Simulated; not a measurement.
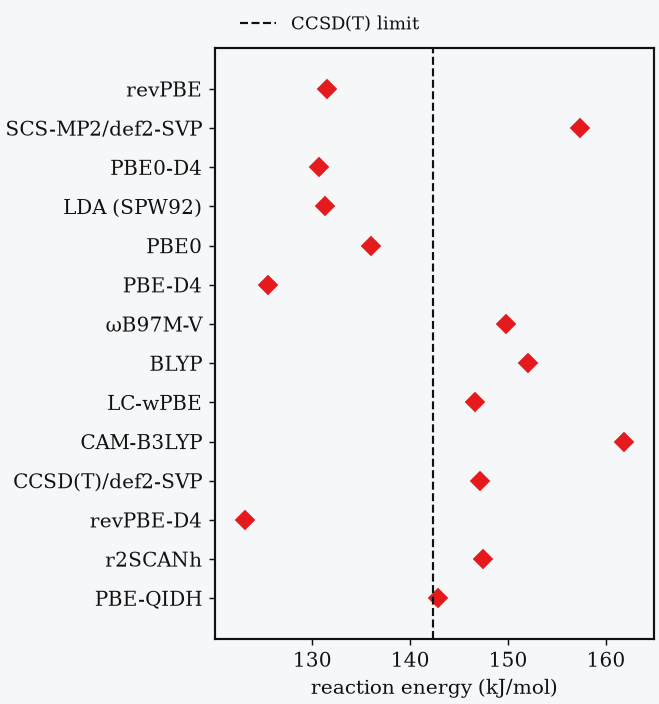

Electronic reaction energy of CH₅FOSi (CO[SiH2]F) + GeH₄ ([GeH4]) → CH₈GeOSi (CO[SiH2][GeH3]) + HF (F) (SMILES in brackets) at several levels (functionals in def2-TZVPP unless a basis is named), isolated molecules at PBE0-D4 triple-zeta geometries, minima by their frequencies, no zero-point or thermal terms. The line is frozen-core CCSD(T) at the basis limit (MP2 extrapolated from triple and quadruple zeta, plus CCSD(T) less MP2 in a smaller set). PBE-QIDH holds a correlation term that converges slowly with the basis, so part of the distance to the limit is basis error. No dispersion term is added to revPBE, PBE0, BLYP, LC-wPBE, CAM-B3LYP, r2SCANh and PBE-QIDH. The distance of SCS-MP2/def2-SVP and CCSD(T)/def2-SVP to the limit includes basis error.

Which level comes closest to the line (CCSD(T) limit), and which misses most?

Closest PBE-QIDH (142.8 kJ/mol), against 142.3 kJ/mol; farthest CAM-B3LYP (161.8 kJ/mol).

What do zero-point energy and temperature add?

Zero-point change −0.8 kJ/mol; at 298.15 K and 1 bar the CCSD(T) limit plus thermal terms gives an enthalpy of reaction of 145.4 and a free energy of 141.3 kJ/mol (harmonic PBE0-D4 modes, ideal gas).

Known limits of this run: no scalar relativity up to krypton; outer-core shells are correlated without core-valence functions, which makes the correlated values less sure; one conformer of each flexible molecule.
